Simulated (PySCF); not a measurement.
# C$_{6}$H$_{14}$P (charge +1): excited-state calculation

C$_{6}$H$_{14}$P, charge +1, computed with TDDFT PBE/def2-SVP, vertical, gas phase, core orbitals frozen in the response (PySCF 2.14.0).

The geometry comes from this level: GFN2-xTB. It belongs to a series of runs on one base structure; here: PBE/def2-SVP; 6 states.

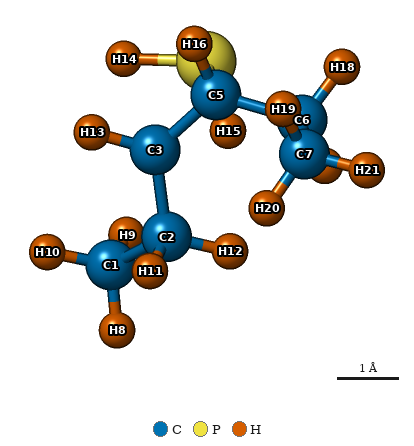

Figure 1. The structure (ball-and-stick view, seen at a tilt; atoms are numbered from 1 in the order of the input). Bond lengths as drawn: C–C 1.42 to 1.53 Å, C–H 1.09 to 1.10 Å, C–P 1.95 Å and H–P 1.39 Å.

Input file
```
{"job": {"kind": "uv", "xc": "PBE", "basis": "def2-SVP", "nstates": 6, "ntriplets": 2, "tda": false}, "charge": 1, "multiplicity": 1}
C      2.600283     0.671413    -0.469033
C      1.106392     0.811028    -0.182780
C      0.561155    -0.295427     0.639786
P      0.284440    -2.199108    -0.392289
C     -0.748109    -0.847659     0.568204
C     -1.851897    -0.282149    -0.293044
C     -2.531397     0.867625     0.452382
H      2.965507     1.558420    -0.977351
H      2.797072    -0.187569    -1.109445
H      3.165306     0.553980     0.451959
H      0.963616     1.714903     0.424104
H      0.548101     0.955014    -1.108884
H      1.145142    -0.515969     1.529869
H      1.464790    -2.433514     0.307255
H      0.815207    -1.503322    -1.471941
H     -1.120157    -1.323847     1.477397
H     -1.466399     0.077550    -1.249027
H     -2.588199    -1.062439    -0.494112
H     -2.937591     0.526670     1.400729
H     -1.832600     1.677349     0.643596
H     -3.349582     1.253993    -0.147845
```

The first line tells a small driver script what to run in PySCF; the rest is the geometry in Å.

Command:
```bash
OMP_NUM_THREADS=1 python <driver script> task.json out
```

What the program printed
```
coarse grid: 16824 points
cycle   1  E = -577.1618552375  dE =  5.666e-01  |g| = 5.422e-01  |ddm| = 4.569e+00
cycle   2  E = -576.9959384079  dE =  1.659e-01  |g| = 9.168e-01  |ddm| = 1.977e+00
cycle   3  E = -577.2424126416  dE = -2.465e-01  |g| = 1.217e-01  |ddm| = 1.343e+00
cycle   4  E = -577.2454685059  dE = -3.056e-03  |g| = 8.831e-02  |ddm| = 3.325e-01
cycle   5  E = -577.2478827880  dE = -2.414e-03  |g| = 1.653e-02  |ddm| = 1.263e-01
cycle   6  E = -577.2479481708  dE = -6.538e-05  |g| = 6.050e-03  |ddm| = 2.672e-02
cycle   7  E = -577.2479574185  dE = -9.248e-06  |g| = 1.046e-03  |ddm| = 8.619e-03
final grid: 154384 points
cycle   8  E = -577.3465432978  dE = -5.041e-05  |g| = 1.553e-02  |ddm| = 6.721e-02
cycle   9  E = -577.3463343505  dE =  2.089e-04  |g| = 2.994e-02  |ddm| = 5.226e-02
cycle  10  E = -577.3465951397  dE = -2.608e-04  |g| = 6.596e-03  |ddm| = 4.598e-02
cycle  11  E = -577.3466100403  dE = -1.490e-05  |g| = 7.023e-04  |ddm| = 1.002e-02
cycle  12  E = -577.3466101945  dE = -1.542e-07  |g| = 1.914e-04  |ddm| = 1.358e-03
cycle  13  E = -577.3466102046  dE = -1.007e-08  |g| = 5.260e-05  |ddm| = 3.252e-04
cycle  14  E = -577.3466102052  dE = -6.125e-10  |g| = 2.168e-05  |ddm| = 8.423e-05
```

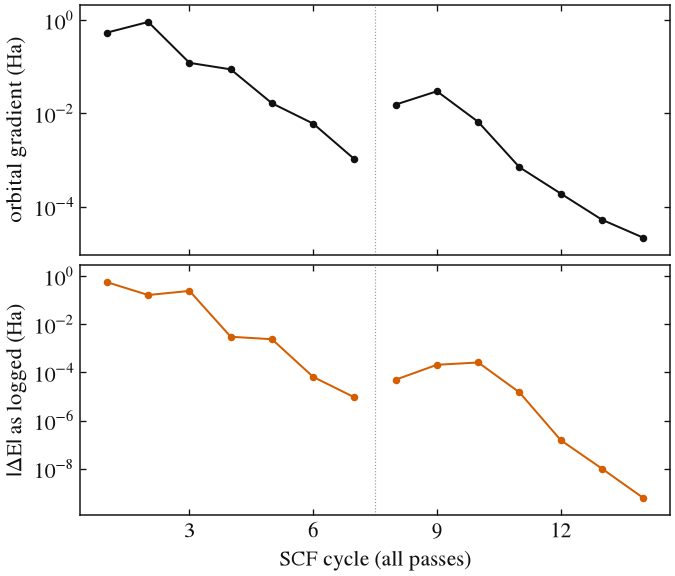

Figure 2. Convergence of the self-consistent field: orbital gradient and size of the energy change against the SCF cycle. The dotted line marks the change from a coarse to the final integration grid. The first 7 cycles use a coarse grid, the final grid takes over at cycle 8, and the field converges after 14 cycles in all.

```
converged SCF energy = -577.3466102052

Static polarisability (au): isotropic 88.486, principal 69.552 96.669 99.237

Singlet excitations
state   eV       nm        f      main configurations
  1   4.8470    255.8   0.01073   H-1->L 0.81, H->L 0.18
  2   5.0712    244.5   0.00060   H-2->L 0.97
  3   5.3124    233.4   0.04365   H-3->L 0.51, H-5->L 0.29, H->L 0.12
  4   5.4023    229.5   0.00573   H-5->L 0.49, H-3->L 0.40
  5   5.4825    226.1   0.06249   H-4->L 0.90
  6   5.6527    219.3   0.17289   H->L 0.48, H-5->L 0.21, H-6->L 0.12

Triplet excitations (Tamm-Dancoff, eV): 3.7568 4.8110
```

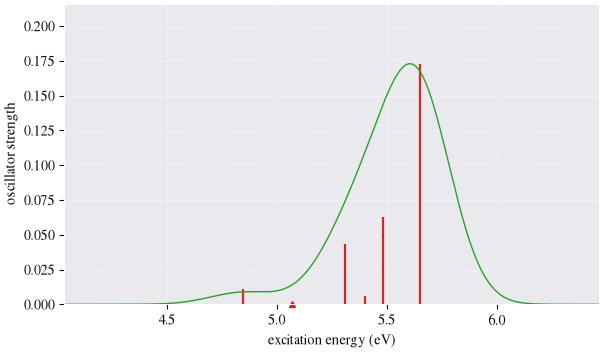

Figure 3. Computed excitations as sticks (degenerate states added up, dark ones marked on the axis), with a Gaussian envelope of 0.35 eV full width at half maximum, scaled to the tallest. Of the 6 states the lowest lies at 4.85 eV (f = 0.011); the strongest line is at 5.65 eV, or 219 nm (f = 0.173).

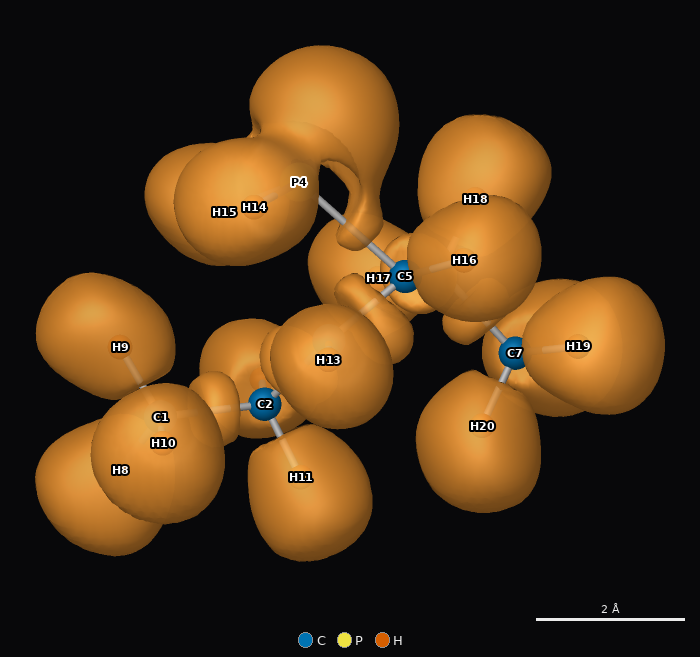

Figure 4. Isosurface of the electron localisation function at 0.75 (orange), seen at a tilt. Core shells and regions of very low density are left out. Values along the shortest contacts: C–C (1.42 Å): the ELF peaks at about 0.95 between the atoms (a shared electron pair). C–P (1.95 Å): the ELF peaks at about 0.85 between the atoms (a shared electron pair).

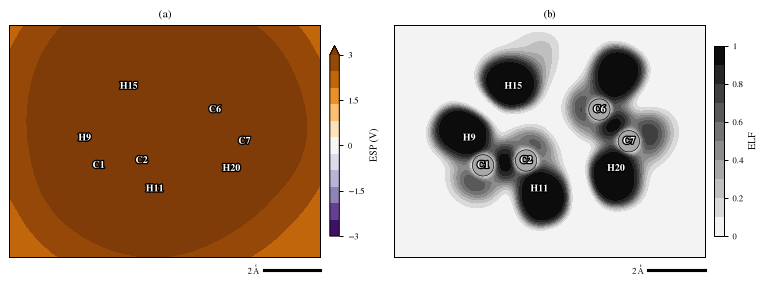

Figure 5. (a) electrostatic potential; (b) ELF on the plane of atoms C1, C2 and H11. Grey discs, where drawn, cover atomic cores. The section cuts through C and H sites. C–H (1.09 Å): the ELF climbs to about 1 towards the hydrogen, as it does in any bond to H; a covalent bond by its length. C–C (1.53 Å): the ELF peaks at about 0.95 between the atoms, which marks a covalent bond. The potential has no marked negative region in this plane.

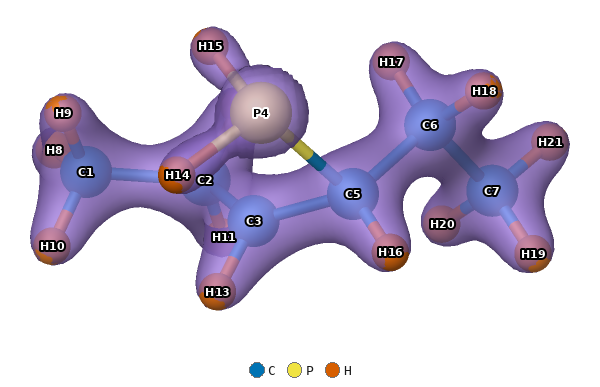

Figure 6. Isosurface of the total electron density at 1 e/Å³ (purple), seen from the side. At this value the surface falls into two separate pieces. It is pinched off along the C–P (1.95 Å) contacts. On the grid the lowest density along these lines, outside the cores, is 2 e/Å³ (C–C, 1.42 Å), 0.83 e/Å³ (C–P, 1.95 Å), 1.9 e/Å³ (C–H, 1.09 Å) and 1.7 e/Å³ (C–C, 1.48 Å).

Summary

| quantity | value |
| --- | --- |
| outcome | converged |
| total energy | −577.346610 hartree |
| HOMO | −12.00 eV |
| LUMO | −7.61 eV |
| mean polarisability | 88.49 a.u. |
| lowest singlet excitation | 4.85 eV |
| hardware | 1 CPU thread, shared host |
| wall time | 41 s |
| peak memory | 0.59 GiB |

Notes

Settings chosen away from the usual ones: PBE/def2-SVP; 6 states.

Hardware: one thread of Intel Xeon at 2.6 GHz. The machine was shared with other jobs.
